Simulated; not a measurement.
# As: a trial structure relaxed, part 2 of 3

The task: take a trial cell of As to zero force and stress.

DFT PBE, scalar-relativistic, plane waves, PAW. Earlier steps stand in the parts before.

### 4 Full relaxation

The end of the coarse run is made exact in the group found at a tolerance of 0.06 Å and reduced to its primitive cell.

The input, input.yaml:

```yaml
crystal:
  lattice:
    - [3.7879614532, 0.0, 0.0]
    - [-1.8939807266, 3.280470847, 0.0]
    - [0.0, 0.0, 5.7036947883]
  atoms:
    - { symbol: As, position: [0.6666666667, 0.3333333333, 0.7143052225] }
    - { symbol: As, position: [0.6666666667, 0.3333333333, 0.2856947775] }
    - { symbol: As, position: [0.0, 0.0, 0.0] }
basis:
  ecutwfc: 420
kpoints:
  mp_grid: { grid: [12, 12, 8] }
hamiltonian:
  xc: pbe
scf:
  occupations: { method: gaussian, width: 0.1 }
output:
  forces: true
  stress: true
  eigenvalues: true
  write_density: true
  write_potential: true
  elf: true
  volumetric_format: npy
relax:
  adjacent_minimum: "off"
  f_tol: 0.01
  max_steps: 80
  cell: { stress_tol: 0.05 }
```

Command:

```
$ dft run input.yaml --threads 1 --pin off --max-ram 2560MiB --backend cpu --events-out ev --progress --plain --runs-dir out
```

Output:

```text
Warning: RAYON_NUM_THREADS=1 ignored (pool sized by the plan → 1); use --threads N
Engine: dft, aarch64-unknown-linux-gnu
Pseudopotentials: kind: paw
Pseudopotential: As, paw, valence charge 15, recommended cutoff 420 eV (normal), As.paw
Functional definition: PBE
  parameter kappa = 0.804
  parameter beta = 0.06672455060314922
  exchange = pbe_x(kappa = kappa, mu = beta*pi^2/3)
  correlation = pbe_c(beta = beta)
Crystal: 3 atoms, lattice volume = 70.876 Å³
Basis set: ecut = 420 eV, 1399 PW (Γ), exchange–correlation on 54×54×80 points (8 copies of the dense FFT grid, shifted against one another)
Bands: 27, of which v1, the nominal top of the filled ones, is band 23 counted from 1 (22 counted from 0)
Symmetry: 12 space group operations
Space group: P-6m2 (ITA 187), of the structure as read, at distance tolerance 4.1e-5 Å
k-points: 95 of 1152 (time reversal used)
Non-local potential: As, projectors of the file, l = 0: 2, l = 1: 2, l = 2: 3, l = 3: 1
PAW form: soft (Blöchl's): semilocal exchange-correlation on the pseudo side does not see the compensation charge
PAW one-centre angular grid: As, 590 points (default); XC on 64 Gauss nodes
Initial density: superposition of atomic densities (neutral atoms: chi_scale 0, normalization atom), corrected by the library's trained network
Initial wavefunctions: pseudopotential atomic-orbital guess
Functional: x = pbe(κ = 0.804, μ = 0.2195149727645171), c = pbe(β = 0.06672455060314922)
SCF iter   1: F=—  HF=-14567.306253 eV  |F-HF|=—  |Δ(HF+E_count)|=         —  Δρ=1.90e-3  dr2=1.56e-3  ethr=1.77e-3  ⟨swp⟩=5.4  Hψ=10262  notcnv=0
preconditioner: auto → LDOS  [metal: Δε(μ)=0.060 eV  Ē_g=8.718 eV  σ=0.100 eV  W_gap=0.32  n_scr=22 (ndim 8)  ℏωp=17.1 eV  f_vac=0.023  D(μ)=1.75/eV (n_scr^D=8)  β→1.0]
SCF iter   2: F=—  HF=-14567.307249 eV  |F-HF|=—  |Δ(HF+E_count)|=   9.96e-4  Δρ=4.87e-4  dr2=3.60e-4  ethr=3.46e-6  ⟨swp⟩=2.0  Hψ=5459  notcnv=0
SCF iter   3: F=—  HF=-14567.307123 eV  |F-HF|=—  |Δ(HF+E_count)|=   1.26e-4  Δρ=2.15e-4  dr2=4.81e-5  ethr=8.00e-7  ⟨swp⟩=2.0  Hψ=4678  notcnv=0
SCF iter   4: F=—  HF=-14567.307107 eV  |F-HF|=—  |Δ(HF+E_count)|=   1.65e-5  Δρ=7.85e-5  dr2=6.09e-6  ethr=1.07e-7  ⟨swp⟩=2.0  Hψ=4670  notcnv=0
SCF iter   5: F=—  HF=-14567.307106 eV  |F-HF|=—  |Δ(HF+E_count)|=   6.61e-7  Δρ=1.52e-5  dr2=1.21e-7  ethr=1.35e-8  ⟨swp⟩=2.0  Hψ=4673  notcnv=0
SCF iter   6: F=-14567.307106 eV  HF=-14567.307106 eV  |F-HF|=1.49e-8  |Δ(HF+E_count)|=   7.73e-8  Δρ=3.80e-6  dr2=1.97e-8  ethr=2.22e-10  ⟨swp⟩=8.5  Hψ=17204  notcnv=0
SCF 1 converged in 6 iterations: F = -14567.307106 eV  dr2 = 1.97e-8
relax step   1: F+E_penalty+E_count = -14567.30710590 eV  Δ(F+E_penalty+E_count) = +0.000e0 eV  max|allowed force component| = 1.388e-1 eV/Å  Δτ_max = 0.0000 Å  P = +0.584 GPa  Ω = 70.876 Å³  (6 SCF iters, dr2 threshold 1.00e-7 eV, accepted)
Crystal: 3 atoms, lattice volume = 71.966 Å³
Basis set: ecut = 420 eV, 1423 PW (Γ), exchange–correlation on 54×54×80 points (8 copies of the dense FFT grid, shifted against one another)
Initial density: handed on by an earlier stage of this run
Initial wavefunctions: those handed on with the density
iter 1 solved again at ethr=5.71e-7 eV; its pass at ethr=3.10e-3 eV (dr2=2.57e-4 eV) is discarded
SCF iter   1: F=—  HF=-14567.308136 eV  |F-HF|=—  |Δ(HF+E_count)|=         —  Δρ=5.36e-4  dr2=2.22e-4  ethr=5.71e-7  ⟨swp⟩=2.1  Hψ=12736  notcnv=0
preconditioner: auto → LDOS  [metal: Δε(μ)=0.009 eV  Ē_g=8.639 eV  σ=0.100 eV  W_gap=0.05  n_scr=22 (ndim 8)  ℏωp=17.0 eV  f_vac=0.024  D(μ)=1.70/eV (n_scr^D=8)  β→1.0]
SCF iter   2: F=—  HF=-14567.308137 eV  |F-HF|=—  |Δ(HF+E_count)|=   8.52e-7  Δρ=1.01e-4  dr2=7.80e-6  ethr=4.93e-7  ⟨swp⟩=2.0  Hψ=4677  notcnv=0
SCF iter   3: F=—  HF=-14567.308141 eV  |F-HF|=—  |Δ(HF+E_count)|=   3.47e-6  Δρ=4.94e-5  dr2=3.73e-6  ethr=6.67e-10  ⟨swp⟩=10.9  Hψ=24796  notcnv=0
SCF iter   4: F=-14567.308136 eV  HF=-14567.308136 eV  |F-HF|=8.08e-8  |Δ(HF+E_count)|=   4.59e-6  Δρ=1.31e-5  dr2=9.96e-8  ethr=6.67e-10  ⟨swp⟩=6.1  Hψ=17586  notcnv=0
SCF 2 converged in 4 iterations: F = -14567.308136 eV  dr2 = 9.96e-8
relax step   2: F+E_penalty+E_count = -14567.30813623 eV  Δ(F+E_penalty+E_count) = -1.030e-3 eV  max|allowed force component| = 4.605e-2 eV/Å  Δτ_max = 0.0116 Å  P = -0.470 GPa  Ω = 71.966 Å³  energy of the carried Pulay correction = -1.366e-4 eV  (4 SCF iters, dr2 threshold 3.00e-7 eV, accepted)
Crystal: 3 atoms, lattice volume = 71.714 Å³
iter 1 solved again at ethr=9.26e-8 eV; its pass at ethr=3.10e-3 eV (dr2=4.17e-5 eV) is discarded
SCF iter   1: F=—  HF=-14567.309498 eV  |F-HF|=—  |Δ(HF+E_count)|=         —  Δρ=2.25e-4  dr2=4.11e-5  ethr=9.26e-8  ⟨swp⟩=3.1  Hψ=14216  notcnv=0
preconditioner: auto → LDOS  [metal: Δε(μ)=0.062 eV  Ē_g=8.667 eV  σ=0.100 eV  W_gap=0.32  n_scr=22 (ndim 8)  ℏωp=17.0 eV  f_vac=0.023  D(μ)=1.74/eV (n_scr^D=8)  β→1.0]
SCF iter   2: F=—  HF=-14567.309487 eV  |F-HF|=—  |Δ(HF+E_count)|=   1.03e-5  Δρ=4.53e-5  dr2=1.07e-6  ethr=9.12e-8  ⟨swp⟩=3.0  Hψ=4750  notcnv=0
SCF iter   3: F=—  HF=-14567.309488 eV  |F-HF|=—  |Δ(HF+E_count)|=   7.14e-7  Δρ=2.05e-5  dr2=3.81e-7  ethr=6.67e-10  ⟨swp⟩=10.1  Hψ=23246  notcnv=0
SCF iter   4: F=-14567.309487 eV  HF=-14567.309487 eV  |F-HF|=2.36e-8  |Δ(HF+E_count)|=   9.71e-7  Δρ=6.47e-6  dr2=2.43e-8  ethr=6.67e-10  ⟨swp⟩=9.2  Hψ=22186  notcnv=0
SCF 3 converged in 4 iterations: F = -14567.309487 eV  dr2 = 2.43e-8
relax step   3: F+E_penalty+E_count = -14567.30948698 eV  Δ(F+E_penalty+E_count) = -1.351e-3 eV  max|allowed force component| = 2.681e-2 eV/Å  Δτ_max = 0.0058 Å  P = -0.078 GPa  Ω = 71.714 Å³  energy of the carried Pulay correction = -1.053e-4 eV  (4 SCF iters, dr2 threshold 3.00e-7 eV, accepted)
Crystal: 3 atoms, lattice volume = 71.766 Å³
Basis set: ecut = 420 eV, 1411 PW (Γ), exchange–correlation on 54×54×80 points (8 copies of the dense FFT grid, shifted against one another)
iter 1 solved again at ethr=3.14e-8 eV; its pass at ethr=3.10e-3 eV (dr2=1.41e-5 eV) is discarded
SCF iter   1: F=—  HF=-14567.309655 eV  |F-HF|=—  |Δ(HF+E_count)|=         —  Δρ=1.05e-4  dr2=1.66e-5  ethr=3.14e-8  ⟨swp⟩=3.0  Hψ=12442  notcnv=0
preconditioner: auto → LDOS  [metal: Δε(μ)=0.051 eV  Ē_g=8.669 eV  σ=0.100 eV  W_gap=0.27  n_scr=22 (ndim 8)  ℏωp=17.0 eV  f_vac=0.024  D(μ)=1.76/eV (n_scr^D=8)  β→1.0]
SCF iter   2: F=—  HF=-14567.309646 eV  |F-HF|=—  |Δ(HF+E_count)|=   9.45e-6  Δρ=2.21e-5  dr2=6.67e-7  ethr=3.14e-8  ⟨swp⟩=2.0  Hψ=3134  notcnv=0
SCF iter   3: F=—  HF=-14567.309646 eV  |F-HF|=—  |Δ(HF+E_count)|=   1.04e-7  Δρ=1.16e-5  dr2=2.39e-7  ethr=4.94e-10  ⟨swp⟩=9.8  Hψ=22335  notcnv=0
SCF iter   4: F=-14567.309646 eV  HF=-14567.309646 eV  |F-HF|=2.27e-8  |Δ(HF+E_count)|=   8.90e-8  Δρ=3.66e-6  dr2=2.70e-8  ethr=4.94e-10  ⟨swp⟩=8.2  Hψ=16492  notcnv=0
SCF 4 converged in 4 iterations: F = -14567.309646 eV  dr2 = 2.70e-8
relax step   4: F+E_penalty+E_count = -14567.30964594 eV  Δ(F+E_penalty+E_count) = -1.590e-4 eV  max|allowed force component| = 2.781e-2 eV/Å  Δτ_max = 0.0008 Å  P = -0.031 GPa  Ω = 71.766 Å³  energy of the carried Pulay correction = -1.117e-4 eV  (4 SCF iters, dr2 threshold 2.22e-7 eV, accepted)
Crystal: 3 atoms, lattice volume = 71.727 Å³
iter 1 solved again at ethr=2.07e-7 eV; its pass at ethr=3.10e-3 eV (dr2=9.30e-5 eV) is discarded
SCF iter   1: F=—  HF=-14567.309726 eV  |F-HF|=—  |Δ(HF+E_count)|=         —  Δρ=2.46e-4  dr2=1.05e-4  ethr=2.07e-7  ⟨swp⟩=2.0  Hψ=12178  notcnv=0
preconditioner: auto → LDOS  [metal: Δε(μ)=0.012 eV  Ē_g=8.684 eV  σ=0.100 eV  W_gap=0.06  n_scr=22 (ndim 8)  ℏωp=17.0 eV  f_vac=0.024  D(μ)=1.80/eV (n_scr^D=8)  β→1.0]
SCF iter   2: F=—  HF=-14567.309710 eV  |F-HF|=—  |Δ(HF+E_count)|=   1.52e-5  Δρ=8.16e-5  dr2=1.07e-5  ethr=2.07e-7  ⟨swp⟩=2.0  Hψ=3049  notcnv=0
SCF iter   3: F=—  HF=-14567.309704 eV  |F-HF|=—  |Δ(HF+E_count)|=   6.47e-6  Δρ=3.75e-5  dr2=2.58e-6  ethr=2.38e-8  ⟨swp⟩=2.0  Hψ=4235  notcnv=0
SCF iter   4: F=—  HF=-14567.309703 eV  |F-HF|=—  |Δ(HF+E_count)|=   6.91e-7  Δρ=1.12e-5  dr2=2.41e-7  ethr=5.74e-9  ⟨swp⟩=3.0  Hψ=4237  notcnv=0
SCF iter   5: F=-14567.309703 eV  HF=-14567.309703 eV  |F-HF|=1.19e-8  |Δ(HF+E_count)|=   3.66e-8  Δρ=2.06e-6  dr2=4.95e-9  ethr=1.52e-10  ⟨swp⟩=8.3  Hψ=14740  notcnv=0
SCF 5 converged in 5 iterations: F = -14567.309703 eV  dr2 = 4.95e-9
relax step   5: F+E_penalty+E_count = -14567.30970325 eV  Δ(F+E_penalty+E_count) = -5.731e-5 eV  max|allowed force component| = 2.739e-2 eV/Å  Δτ_max = 0.0029 Å  P = +0.080 GPa  Ω = 71.727 Å³  energy of the carried Pulay correction = -1.068e-4 eV  (5 SCF iters, dr2 threshold 6.86e-8 eV, accepted)
Crystal: 3 atoms, lattice volume = 71.868 Å³
iter 1 solved again at ethr=1.45e-8 eV; its pass at ethr=3.10e-3 eV (dr2=6.51e-6 eV) is discarded
SCF iter   1: F=—  HF=-14567.309777 eV  |F-HF|=—  |Δ(HF+E_count)|=         —  Δρ=6.38e-5  dr2=5.07e-6  ethr=1.45e-8  ⟨swp⟩=3.1  Hψ=12598  notcnv=0
preconditioner: auto → LDOS  [metal: Δε(μ)=0.019 eV  Ē_g=8.673 eV  σ=0.100 eV  W_gap=0.11  n_scr=22 (ndim 8)  ℏωp=17.0 eV  f_vac=0.025  D(μ)=1.79/eV (n_scr^D=8)  β→1.0]
SCF iter   2: F=—  HF=-14567.309770 eV  |F-HF|=—  |Δ(HF+E_count)|=   7.24e-6  Δρ=3.21e-5  dr2=1.50e-6  ethr=1.13e-8  ⟨swp⟩=2.4  Hψ=3664  notcnv=0
SCF iter   3: F=—  HF=-14567.309770 eV  |F-HF|=—  |Δ(HF+E_count)|=   2.56e-7  Δρ=9.33e-6  dr2=1.39e-7  ethr=3.32e-9  ⟨swp⟩=2.9  Hψ=4269  notcnv=0
SCF iter   4: F=-14567.309770 eV  HF=-14567.309770 eV  |F-HF|=3.93e-9  |Δ(HF+E_count)|=   2.35e-8  Δρ=2.13e-6  dr2=5.92e-9  ethr=1.04e-10  ⟨swp⟩=7.9  Hψ=15502  notcnv=0
SCF 6 converged in 4 iterations: F = -14567.309770 eV  dr2 = 5.92e-9
relax step   6: F+E_penalty+E_count = -14567.30976961 eV  Δ(F+E_penalty+E_count) = -6.636e-5 eV  max|allowed force component| = 8.424e-5 eV/Å  Δτ_max = 0.0022 Å  P = +0.003 GPa  Ω = 71.868 Å³  energy of the carried Pulay correction = -1.244e-4 eV  (4 SCF iters, dr2 threshold 4.69e-8 eV, accepted)
Initial wavefunctions: pseudopotential atomic-orbital guess (no wavefunctions were taken with the density)
iter 1 solved again at ethr=9.02e-8 eV; its pass at ethr=3.10e-3 eV (dr2=4.06e-5 eV) is discarded
SCF iter   1: F=—  HF=-14567.309906 eV  |F-HF|=—  |Δ(HF+E_count)|=         —  Δρ=1.68e-5  dr2=2.28e-8  ethr=9.02e-8  ⟨swp⟩=2.9  Hψ=15796  notcnv=0
preconditioner: auto → LDOS  [metal: Δε(μ)=0.019 eV  Ē_g=8.674 eV  σ=0.100 eV  W_gap=0.11  n_scr=22 (ndim 8)  ℏωp=17.0 eV  f_vac=0.025  D(μ)=1.80/eV (n_scr^D=8)  β→1.0]
SCF iter   2: F=—  HF=-14567.309902 eV  |F-HF|=—  |Δ(HF+E_count)|=   4.28e-6  Δρ=3.42e-6  dr2=7.90e-9  ethr=5.07e-11  ⟨swp⟩=2.0  Hψ=4711  notcnv=0
SCF iter   3: F=—  HF=-14567.309902 eV  |F-HF|=—  |Δ(HF+E_count)|=   3.16e-8  Δρ=1.15e-6  dr2=3.87e-10  ethr=1.76e-11  ⟨swp⟩=2.0  Hψ=4705  notcnv=0
SCF iter   4: F=—  HF=-14567.309902 eV  |F-HF|=—  |Δ(HF+E_count)|=   6.99e-9  Δρ=2.16e-7  dr2=2.88e-11  ethr=1.00e-12  ⟨swp⟩=4.0  Hψ=13870  notcnv=0
SCF iter   5: F=-14567.309902 eV  HF=-14567.309902 eV  |F-HF|=1.82e-12  |Δ(HF+E_count)|=  1.36e-10  Δρ=3.98e-8  dr2=2.36e-12  ethr=1.00e-12  ⟨swp⟩=5.1  Hψ=11375  notcnv=0
SCF 7 converged in 5 iterations: F = -14567.309902 eV  dr2 = 2.36e-12
relax step   7: F+E_penalty+E_count = -14567.30990163 eV  Δ(F+E_penalty+E_count) = -1.320e-4 eV  max|allowed force component| = 1.096e-4 eV/Å  Δτ_max = 0.0000 Å  P = +0.004 GPa  Ω = 71.868 Å³  stress off target by 6.18e-3 GPa  SCF on the basis re-selected at this cell (its energy is not comparable with the rows above)  (5 SCF iters)
basis re-selected at this cell: Δ(F+E_penalty+E_count) = -1.320e-4 eV, ΔP = +0.001 GPa vs the last step (what re-selecting the basis moved, of the pressure what is left beyond the Pulay correction that the steps carried, after the strain that the cell walked since its last selection, with what the two solves' SCF thresholds leave and, on support functions, any second-order correction that the steps lacked; it is no measure of the basis error at this ecutwfc). This SCF's stress stands 6.18e-3 GPa from its target on what of the cell is left free (relax.cell.stress_tol is 5.00e-2 GPa) and its largest allowed force component is 1.10e-4 eV/Å (relax.f_tol is 1.00e-2 eV/Å): within both
SCF converged after 5 iterations
Free energy (F): -14567.309902 eV
Harris-Foulkes:  -14567.309902 eV  (|F-HF|=1.82e-12)
Internal energy: -14567.300925 eV  (E = F + TS)
E sigma→0 (E₀):  -14567.305414 eV
Entropy (-TS):   -0.008976 eV (-2.992 meV/atom)
Fermi energy:    8.783309 eV
--- Per-component energies (eV) ---
  E_band       = -769.297878
  E_kinetic    = 305.018557
  E_local      = -5462.935128  (includes V_loc(G=0)·N_el)
  E_nonlocal   = -2012.712730
  E_hartree    = 2968.474670
  E_xc         = -236.421802
  E_vxc        = -235.857263  (∫ρ·V_xc dr)
  E_paw        = -5502.925628  (= ΣΔE_a)
  E_vpaw       = 700.239256  (= ΣTr[D̂ρ^β])
  E_aug_tail   = 0.000020  (compensation charges beyond the density's cutoff)
  E_ewald      = -4625.798884
  E_smearing   = -0.008976  (= −TS)
  E_closure    = 0.000000  (closes the sum)
  Σ components = -14567.309902   (vs F -14567.309902, Δ=0.00e0)
--- Forces (eV/Å), atoms counted from 1 ---
  atom   1  As     0.00000000     0.00000000    -0.00010963
  atom   2  As     0.00000000    -0.00000000     0.00010963
  atom   3  As    -0.00000000    -0.00000000    -0.00000000
  max |Σ_I F_I| component: 6.94e-18 eV/Å
--- Stress (GPa, compression-positive) ---
        0.006177      -0.000000       0.000000
       -0.000000       0.006177      -0.000000
        0.000000      -0.000000      -0.001764
  P = ⅓ Tr σ = 0.0035 GPa (0.035 kbar)
--- Band table (eV; the first three rows and the last of 95) ---
  k-point 0: bands = ["-27.3829", "-27.3805", "-27.3805", "-27.3705", "-27.3705", "-27.0590", "-26.9910", "-26.9910", "-26.9469", "-26.9469", "-26.9381", "-26.9381", "-26.9314", "-26.9314", "-26.9251", "-5.3508", "-1.1461", "-0.6848", "7.1767", "7.1767", "7.2228", "9.9457", "10.3042", "10.3042", "10.7143", "10.7143", "13.7110"]
  k-point 1: bands = ["-27.3828", "-27.3805", "-27.3805", "-27.3705", "-27.3705", "-27.0581", "-26.9907", "-26.9907", "-26.9472", "-26.9472", "-26.9378", "-26.9378", "-26.9316", "-26.9316", "-26.9260", "-5.2936", "-1.8719", "0.1380", "7.0185", "7.2269", "7.2269", "9.9306", "9.9923", "9.9923", "10.9349", "10.9349", "13.5568"]
  k-point 2: bands = ["-27.3827", "-27.3806", "-27.3806", "-27.3704", "-27.3704", "-27.0560", "-26.9902", "-26.9902", "-26.9478", "-26.9478", "-26.9372", "-26.9372", "-26.9322", "-26.9322", "-26.9282", "-5.1301", "-2.6581", "1.2010", "6.4367", "7.3675", "7.3675", "9.5151", "9.5151", "9.9951", "11.1801", "11.1801", "12.6735"]
  k-point 94: bands = ["-27.3811", "-27.3808", "-27.3783", "-27.3682", "-27.3676", "-27.0517", "-26.9918", "-26.9889", "-26.9514", "-26.9505", "-26.9367", "-26.9360", "-26.9322", "-26.9313", "-26.9308", "-2.4441", "-2.0317", "-1.3790", "4.1281", "4.2222", "5.9115", "7.2339", "7.9934", "10.4004", "11.5106", "12.6343", "14.2411"]
--- Relaxed structure (6 steps of the walk, 6 accepted, 1 SCFs on fresh bases) ---
  F+E_penalty+E_count = -14567.30990163 eV   max|allowed force component| = 1.096e-4 eV/Å   (the final SCF, on the basis selected at the relaxed cell)
  cell:  # Å, volume = 71.8677 Å³
    - [3.8185037511759443, 1.695438122771556e-18, -4.136366968990473e-19]
    - [-1.9092518755879722, 3.306921252964541, 2.0681834844952387e-19]
    - [-6.228303802747316e-19, 3.7050805856650363e-34, 5.691365694254224]
  atoms:
    - { symbol: As, position: [0.6666666666666666, 0.3333333333333333, 0.7132893960020416] }
    - { symbol: As, position: [0.6666666666666666, 0.3333333333333333, 0.28671060399795845] }
    - { symbol: As, position: [-2.8783559898885975e-17, 1.6177576955753607e-33, 9.379543611011106e-37] }
```

Wall time 2.2 min (1 thread of Arm Neoverse V1, shared host); peak memory 0.41 GiB.

The steps of the relaxation:

| step | energy from step 1 (eV/cell) | largest force component (eV/Å) | pressure (GPa) | volume (Å³) |
| --- | --- | --- | --- | --- |
| 1 | 0.0000 | 0.1388 | 0.58 | 70.88 |
| 2 | -0.0010 | 0.0460 | -0.47 | 71.97 |
| 3 | -0.0024 | 0.0268 | -0.08 | 71.71 |
| 4 | -0.0025 | 0.0278 | -0.03 | 71.77 |
| 5 | -0.0026 | 0.0274 | 0.08 | 71.73 |
| 6 | -0.0027 | 0.0001 | 0.00 | 71.87 |
| 7 | -0.0028 | 0.0001 | 0.00 | 71.87 |

Step 1 is the start. Step 7 repeats the geometry before it on a plane-wave basis chosen anew for that cell, so its energy need not be comparable with the rows above.

|  | before | after | change |
| --- | --- | --- | --- |
| a (Å) | 3.788 | 3.819 | +0.8 % |
| b (Å) | 3.788 | 3.819 | +0.8 % |
| c (Å) | 5.704 | 5.691 | -0.2 % |
| volume (Å³/atom) | 23.63 | 23.96 | +1.4 % |
| shortest distance (Å) | 2.445 | 2.428 | -0.7 % |
| space group (0.01 Å) | P-6m2 | P-6m2 | same |

The run keeps the 12 symmetry operations of the start, so it could not have lowered the symmetry.

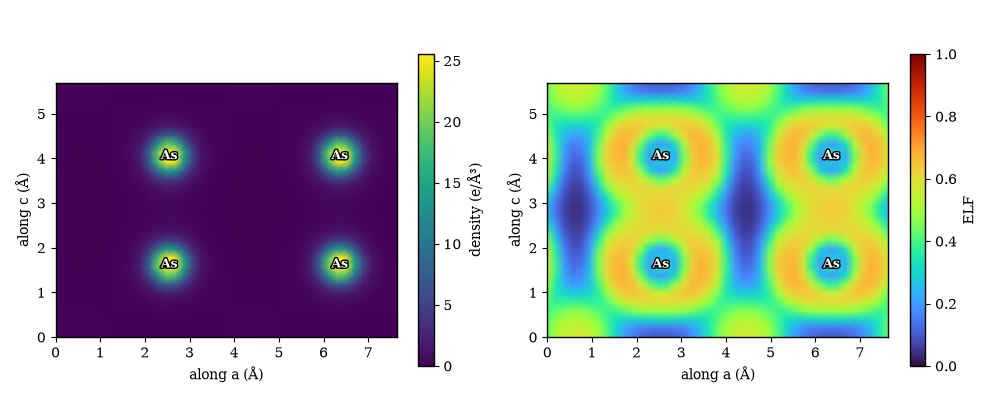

Density (left) and ELF (right) in a lattice plane of the grid's cell (edges 3.82 and 5.69 Å, at 0.333 of the third edge), which holds As. Only atoms in the plane are labelled; the density scale stops at 25.55 e/Å³. Both are smooth fields of the valence electrons: close to the nuclei they are not physical.

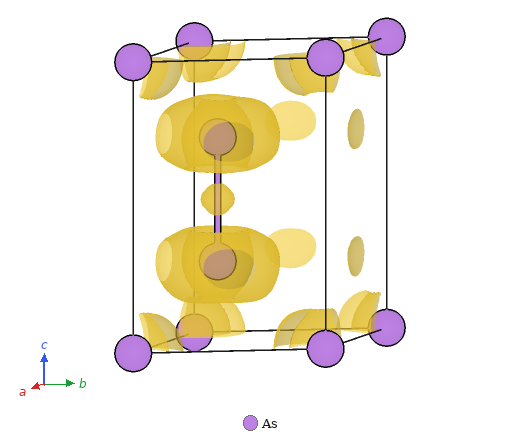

Surface of ELF = 0.62, drawn in one cell.

The highest ELF values outside the cores: 0.69 on the As–As line, 0.9 Å from As; 0.68 beside As, off the lines to its neighbours, 0.9 Å from As; 0.66 in the shell around As, 0.8 Å from As.

(Continued in part 3 of 3.)
